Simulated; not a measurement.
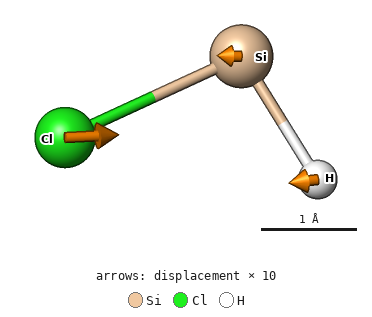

A relaxation of SiHCl. The starting structure is drawn; orange arrows show the displacements, magnified 10 times. The two geometries are superimposed by the best rigid fit.

The picture is a ball-and-stick view, seen from a free direction.

Computed with RKS PBE0-D4/def2-TZVP. Settings: force threshold 0.005 eV/Å; at most 200 steps.

### Which element moves most?

Chlorine: up to 0.060 Å, against 0.033 Å for hydrogen.

### What did the optimiser do to the structure, and how much energy did it gain?

Over 3 geometry steps the energy falls by 1.14 kcal/mol. Largest force component: 1.1 eV/Å at the start, 0.00069 eV/Å at the end. The largest move after the best rigid fit is that of the Cl atom, 0.060 Å. By element the largest moves are Cl 0.060 Å, H 0.033 Å, Si 0.027 Å. Some distances before and after: Cl–Si 2.158 → 2.077 Å. Cost: 2 s on 4 threads of Arm Neoverse V1, with other jobs on the host.
